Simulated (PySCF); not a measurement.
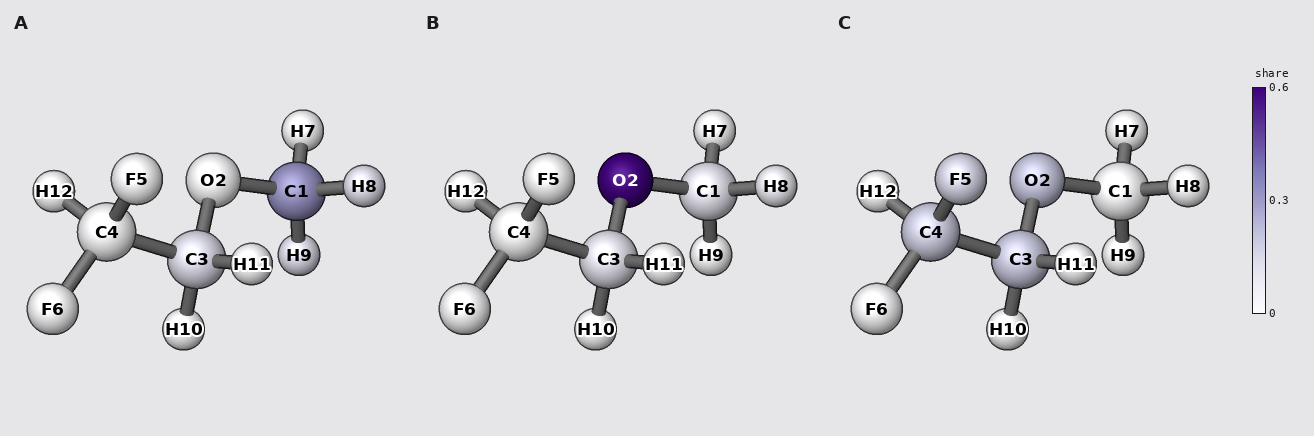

Each panel colours the atoms by their Löwdin share in one orbital (up to four of the largest shares; other atoms are shown as zero). Geometry: a frame of a GFN2-xTB molecular-dynamics simulation, not a minimum. Level of theory: PBE0/def2-SVPD (PySCF 2.14.0).

The panels show the HOMO−1, HOMO, LUMO, in some order. Which is which?

A: LUMO, 0.60 eV; C1 0.32, C3 0.12, H9 0.12, H8 0.11
B: HOMO, −8.15 eV; O2 0.59, C3 0.10, C1 0.10, H8 0.06
C: HOMO−1, −9.47 eV; O2 0.19, C3 0.18, C4 0.17, F5 0.15

Run time: the TDDFT PBE0/def2-SVPD run behind this (12 atoms in its input) took 27 s of wall time on one thread of Arm Neoverse N1, with a peak memory of 0.73 GiB. The host was shared, so the time is rough.
